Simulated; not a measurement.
# C₂H₆OSn: nudged elastic band (part 1 of 2)

System: C₂H₆OSn, SMILES [CH3][SnH2][CH]=O.
Method: RKS LDA/def2-mTZVP.

It belongs to a series of runs on one base structure; here: band between the two ends.

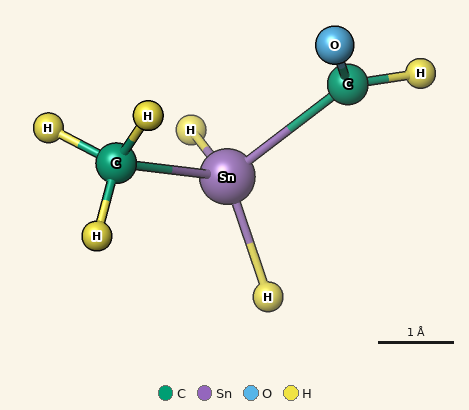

Figure 1. The structure as given in the input (ball-and-stick view, seen at a tilt). Sticks mark near contacts.

## Key numbers

```json
{"quantity": "outcome", "value": "converged"}
{"quantity": "highest image above the start", "value": "0.061 eV"}
{"quantity": "highest image above the end", "value": "0.012 eV"}
{"quantity": "hardware", "value": "2 threads of AMD EPYC (Zen 5), 128 GiB of memory available, shared host"}
{"quantity": "wall time", "value": "2.2 min (CPU time 4 min)"}
{"quantity": "peak memory", "value": "0.23 GiB"}
```

Whether the highest image is a saddle point, and of what order, was not checked.

## Input file
```yaml
crystal:
  periodic: [false, false, false]
  atoms:
    - { symbol: C, position_ang: [0.43369, 1.476913, 0.303856] }
    - { symbol: Sn, position_ang: [-0.753428, -0.080229, -0.517625] }
    - { symbol: C, position_ang: [0.32638, -1.865527, 0.197803] }
    - { symbol: O, position_ang: [1.310814, -1.714244, 0.877609] }
    - { symbol: H, position_ang: [-0.148782, 2.107365, 0.988718] }
    - { symbol: H, position_ang: [1.24547, 0.985817, 0.864789] }
    - { symbol: H, position_ang: [0.869523, 2.106388, -0.48338] }
    - { symbol: H, position_ang: [-2.371242, -0.091581, 0.067011] }
    - { symbol: H, position_ang: [-0.808276, -0.069404, -2.236981] }
    - { symbol: H, position_ang: [-0.021049, -2.906699, -0.059] }
basis:
  gaussian: { orbitals: def2-mTZVP }
hamiltonian:
  xc: lda
neb:
  order_check: false
  images: 7
  f_tol: 0.03
  max_iterations: 60
  final_atoms:
    - { symbol: C, position_ang: [0.35425939, 1.55638287, 0.40865727] }
    - { symbol: Sn, position_ang: [-0.67899747, -0.10665163, -0.44527857] }
    - { symbol: C, position_ang: [0.4107217, -1.96939402, 0.01744427] }
    - { symbol: O, position_ang: [0.96128449, -2.62507321, -0.82893354] }
    - { symbol: H, position_ang: [-0.18693449, 2.48678134, 0.18654722] }
    - { symbol: H, position_ang: [0.42542084, 1.44498913, 1.49987844] }
    - { symbol: H, position_ang: [1.36839777, 1.62870483, -0.00814028] }
    - { symbol: H, position_ang: [-2.26212283, -0.19324561, 0.22856486] }
    - { symbol: H, position_ang: [-0.76596533, 0.02577907, -2.15338519] }
    - { symbol: H, position_ang: [0.45703593, -2.29947378, 1.09744552] }
  initial_path:
    images:
      - { positions_ang: [[0.43369, 1.476913, 0.303856], [-0.753428, -0.080229, -0.517625], [0.32638, -1.865527, 0.197803], [1.310814, -1.714244, 0.877609], [-0.148782, 2.107365, 0.988718], [1.24547, 0.985817, 0.864789], [0.869523, 2.106388, -0.48338], [-2.371242, -0.091581, 0.067011], [-0.808276, -0.069404, -2.236981], [-0.021049, -2.906699, -0.059]] }
      - { positions_ang: [[0.4451951, 1.48725199, 0.29643532], [-0.74484596, -0.09812743, -0.47076301], [0.34171734, -1.87449005, 0.14993552], [0.93851923, -2.0279072, 0.75339218], [-0.15121504, 2.19964878, 0.75768103], [1.10372458, 1.11475206, 0.98332467], [1.0006433, 1.98094735, -0.44434593], [-2.31683991, -0.11749874, 0.20089902], [-0.88092202, -0.05602585, -2.17530848], [0.34712338, -2.65975192, -0.04845032]] }
      - { positions_ang: [[0.4567002, 1.49759099, 0.28901465], [-0.73626391, -0.11602586, -0.42390102], [0.35705468, -1.88345309, 0.10206803], [0.56622445, -2.34157039, 0.62917537], [-0.15364808, 2.29193257, 0.52664406], [0.96197916, 1.24368711, 1.10186035], [1.1317636, 1.8555067, -0.40531187], [-2.26243783, -0.14341648, 0.33478704], [-0.95356804, -0.04264769, -2.11363596], [0.71529576, -2.41280484, -0.03790064]] }
      - { positions_ang: [[0.4682053, 1.50792998, 0.28159397], [-0.72768187, -0.13392429, -0.37703903], [0.37239201, -1.89241614, 0.05420055], [0.19392968, -2.65523359, 0.50495855], [-0.15608111, 2.38421635, 0.29560709], [0.82023374, 1.37262217, 1.22039602], [1.2628839, 1.73006605, -0.3662778], [-2.20803574, -0.16933423, 0.46867506], [-1.02621406, -0.02926954, -2.05196345], [1.08346814, -2.16585776, -0.02735095]] }
      - { positions_ang: [[0.4797104, 1.51826897, 0.27417329], [-0.71909983, -0.15182272, -0.33017704], [0.38772935, -1.90137918, 0.00633306], [-0.17836509, -2.96889679, 0.38074173], [-0.15851415, 2.47650013, 0.06457012], [0.67848832, 1.50155723, 1.3389317], [1.3940042, 1.60462539, -0.32724374], [-2.15363365, -0.19525197, 0.60256308], [-1.09886008, -0.01589138, -1.99029093], [1.45164053, -1.91891069, -0.01680127]] }
      - { positions_ang: [[0.44834764, 1.52779745, 0.30779429], [-0.70907424, -0.14052995, -0.35895242], [0.39347744, -1.91838289, 0.00911086], [0.1065473, -2.88294089, 0.07832291], [-0.16561924, 2.47907043, 0.09506439], [0.61522145, 1.4874152, 1.37916838], [1.3876026, 1.61064525, -0.24746787], [-2.18075595, -0.19475038, 0.50906352], [-1.01563639, -0.00547377, -2.03106449], [1.20298938, -2.01405146, 0.26176043]] }
      - { positions_ang: [[0.41698489, 1.53732592, 0.34141528], [-0.69904865, -0.12923717, -0.38772781], [0.39922552, -1.9353866, 0.01188867], [0.3914597, -2.796985, -0.2240959], [-0.17272432, 2.48164073, 0.12555867], [0.55195458, 1.47327318, 1.41940507], [1.38120099, 1.61666511, -0.16769201], [-2.20787824, -0.19424879, 0.41556397], [-0.9324127, 0.00494385, -2.07183806], [0.95433823, -2.10919223, 0.54032212]] }
      - { positions_ang: [[0.38562214, 1.54685439, 0.37503628], [-0.68902306, -0.1179444, -0.41650319], [0.40497361, -1.95239031, 0.01466647], [0.67637209, -2.7110291, -0.52651472], [-0.1798294, 2.48421104, 0.15605294], [0.48868771, 1.45913115, 1.45964175], [1.37479938, 1.62268497, -0.08791614], [-2.23500054, -0.1937472, 0.32206441], [-0.84918901, 0.01536146, -2.11261162], [0.70568708, -2.204333, 0.81888382]] }
      - { positions_ang: [[0.35425939, 1.55638287, 0.40865727], [-0.67899747, -0.10665163, -0.44527857], [0.4107217, -1.96939402, 0.01744427], [0.96128449, -2.62507321, -0.82893354], [-0.18693449, 2.48678134, 0.18654722], [0.42542084, 1.44498913, 1.49987844], [1.36839777, 1.62870483, -0.00814028], [-2.26212283, -0.19324561, 0.22856486], [-0.76596533, 0.02577907, -2.15338519], [0.45703593, -2.29947378, 1.09744552]] }
```

Run as:
```bash
dft run input.yaml --threads 2 --pin off --max-ram 3072MiB --backend cpu --events-out ev --progress --plain --runs-dir out
```

## The program's output
```
Engine: dft, x86_64-unknown-linux-gnu
Functional definition: SPW92
  exchange = slater_x
  correlation = pw_c
1161 factors; their error is unknown
mean field evaluation 1: about -9991.6218 eV, gradient 8.1e1 eV
mean field evaluation 2: about -9934.7014 eV, gradient 1.6e2 eV
mean field evaluation 4: about -10005.1380 eV, gradient 1.8e1 eV
mean field evaluation 8: about -10005.8009 eV, gradient 1.7e-1 eV
mean field evaluation 16: about -10005.7637 eV, gradient 2.7e-3 eV
mean field -10005.76374326 eV, -367.7050354145 hartree, gradient 4.7e-5 eV, S^2 0.000000; 0 other end points of the search recorded, 0 dependent functions left out
the calculation of the forces begins
reference -10005.76379223 eV, -367.7050372141 hartree; 24, 24 occupied and 92, 92 virtual orbitals, 1161 factors
1161 factors; their error is unknown
mean field evaluation 32: about -10005.7141 eV, gradient 2.7e-2 eV
mean field -10005.71411951 eV, -367.7032117753 hartree, gradient 2.2e-5 eV, S^2 0.000000; 0 other end points of the search recorded, 0 dependent functions left out
[... from here on the field's lines of each further geometry are left out, up to the last ...]
NEB iter   1: max|band force component| = 2.210e2 eV/Å  barrier→ = 56.0356 eV  barrier← = 55.9860 eV  Δτ_max = 0.2000 Å  (280 SCF iters)
NEB iter   2: max|band force component| = 6.271e1 eV/Å  barrier→ = 17.2382 eV  barrier← = 17.1885 eV  Δτ_max = 0.2000 Å  (254 SCF iters)
NEB iter   3: max|band force component| = 3.806e1 eV/Å  barrier→ = 9.9021 eV  barrier← = 9.8525 eV  Δτ_max = 0.1973 Å  (254 SCF iters)
NEB iter   4: max|band force component| = 1.785e1 eV/Å  barrier→ = 5.2892 eV  barrier← = 5.2396 eV  Δτ_max = 0.2000 Å  (258 SCF iters)
NEB iter   5: max|band force component| = 9.639e0 eV/Å  barrier→ = 3.8017 eV  barrier← = 3.7521 eV  Δτ_max = 0.1987 Å  (253 SCF iters)
NEB iter   6: max|band force component| = 4.704e0 eV/Å  barrier→ = 3.1088 eV  barrier← = 3.0591 eV  Δτ_max = 0.1911 Å  (239 SCF iters)
NEB iter   7: max|band force component| = 5.169e0 eV/Å  barrier→ = 2.6050 eV  barrier← = 2.5554 eV  Δτ_max = 0.1019 Å  (226 SCF iters)
NEB iter   8: max|band force component| = 3.827e0 eV/Å  barrier→ = 2.0829 eV  barrier← = 2.0333 eV  Δτ_max = 0.0965 Å  (222 SCF iters)
NEB iter   9: max|band force component| = 3.913e0 eV/Å  barrier→ = 1.2428 eV  barrier← = 1.1932 eV  Δτ_max = 0.0504 Å  (221 SCF iters)
NEB iter  10: max|band force component| = 3.425e0 eV/Å  barrier→ = 0.9774 eV  barrier← = 0.9278 eV  Δτ_max = 0.0996 Å  (220 SCF iters)
NEB iter  11: max|band force component| = 1.924e0 eV/Å  barrier→ = 0.4751 eV  barrier← = 0.4255 eV  Δτ_max = 0.2000 Å  (221 SCF iters)
NEB iter  12: max|band force component| = 3.061e0 eV/Å  barrier→ = 0.4025 eV  barrier← = 0.3529 eV  Δτ_max = 0.1012 Å  (220 SCF iters)
NEB iter  13: max|band force component| = 7.348e-1 eV/Å  barrier→ = 0.0998 eV  barrier← = 0.0502 eV  Δτ_max = 0.1295 Å  (225 SCF iters)
NEB iter  14: max|band force component| = 5.389e-1 eV/Å  barrier→ = 0.0845 eV  barrier← = 0.0349 eV  Δτ_max = 0.0926 Å  (213 SCF iters)
NEB iter  15: max|band force component| = 5.895e-1 eV/Å  barrier→ = 0.0684 eV  barrier← = 0.0188 eV  Δτ_max = 0.0303 Å  (219 SCF iters)
NEB iter  16: max|band force component| = 1.092e-1 eV/Å  barrier→ = 0.0671 eV  barrier← = 0.0175 eV  CI = image 3  Δτ_max = 0.0466 Å  (224 SCF iters)
NEB iter  17: max|band force component| = 1.892e-1 eV/Å  barrier→ = 0.0670 eV  barrier← = 0.0174 eV  CI = image 3  Δτ_max = 0.0233 Å  (221 SCF iters)
NEB iter  18: max|band force component| = 1.045e-1 eV/Å  barrier→ = 0.0667 eV  barrier← = 0.0171 eV  CI = image 3  Δτ_max = 0.0232 Å  (223 SCF iters)
NEB iter  19: max|band force component| = 7.798e-2 eV/Å  barrier→ = 0.0662 eV  barrier← = 0.0166 eV  CI = image 3  Δτ_max = 0.0233 Å  (224 SCF iters)
NEB iter  20: max|band force component| = 7.244e-2 eV/Å  barrier→ = 0.0656 eV  barrier← = 0.0160 eV  CI = image 3  Δτ_max = 0.0233 Å  (223 SCF iters)
NEB iter  21: max|band force component| = 6.961e-2 eV/Å  barrier→ = 0.0652 eV  barrier← = 0.0155 eV  CI = image 3  Δτ_max = 0.0232 Å  (222 SCF iters)
NEB iter  22: max|band force component| = 7.504e-2 eV/Å  barrier→ = 0.0649 eV  barrier← = 0.0153 eV  CI = image 3  Δτ_max = 0.0116 Å  (226 SCF iters)
NEB iter  23: max|band force component| = 7.666e-2 eV/Å  barrier→ = 0.0644 eV  barrier← = 0.0148 eV  CI = image 3  Δτ_max = 0.0058 Å  (228 SCF iters)
NEB iter  24: max|band force component| = 6.094e-2 eV/Å  barrier→ = 0.0642 eV  barrier← = 0.0146 eV  CI = image 3  Δτ_max = 0.0058 Å  (231 SCF iters)
NEB iter  25: max|band force component| = 5.792e-2 eV/Å  barrier→ = 0.0640 eV  barrier← = 0.0144 eV  CI = image 3  Δτ_max = 0.0058 Å  (229 SCF iters)
NEB iter  26: max|band force component| = 5.705e-2 eV/Å  barrier→ = 0.0638 eV  barrier← = 0.0141 eV  CI = image 3  Δτ_max = 0.0029 Å  (231 SCF iters)
NEB iter  27: max|band force component| = 5.572e-2 eV/Å  barrier→ = 0.0636 eV  barrier← = 0.0140 eV  CI = image 3  Δτ_max = 0.0058 Å  (236 SCF iters)
NEB iter  28: max|band force component| = 5.327e-2 eV/Å  barrier→ = 0.0634 eV  barrier← = 0.0138 eV  CI = image 3  Δτ_max = 0.0116 Å  (230 SCF iters)
NEB iter  29: max|band force component| = 4.553e-2 eV/Å  barrier→ = 0.0629 eV  barrier← = 0.0133 eV  CI = image 3  Δτ_max = 0.0116 Å  (227 SCF iters)
NEB iter  30: max|band force component| = 5.505e-2 eV/Å  barrier→ = 0.0624 eV  barrier← = 0.0128 eV  CI = image 3  Δτ_max = 0.0058 Å  (229 SCF iters)
NEB iter  31: max|band force component| = 4.941e-2 eV/Å  barrier→ = 0.0622 eV  barrier← = 0.0125 eV  CI = image 3  Δτ_max = 0.0058 Å  (229 SCF iters)
NEB iter  32: max|band force component| = 4.512e-2 eV/Å  barrier→ = 0.0620 eV  barrier← = 0.0123 eV  CI = image 3  Δτ_max = 0.0058 Å  (231 SCF iters)
NEB iter  33: max|band force component| = 3.624e-2 eV/Å  barrier→ = 0.0617 eV  barrier← = 0.0121 eV  CI = image 3  Δτ_max = 0.0058 Å  (229 SCF iters)
```
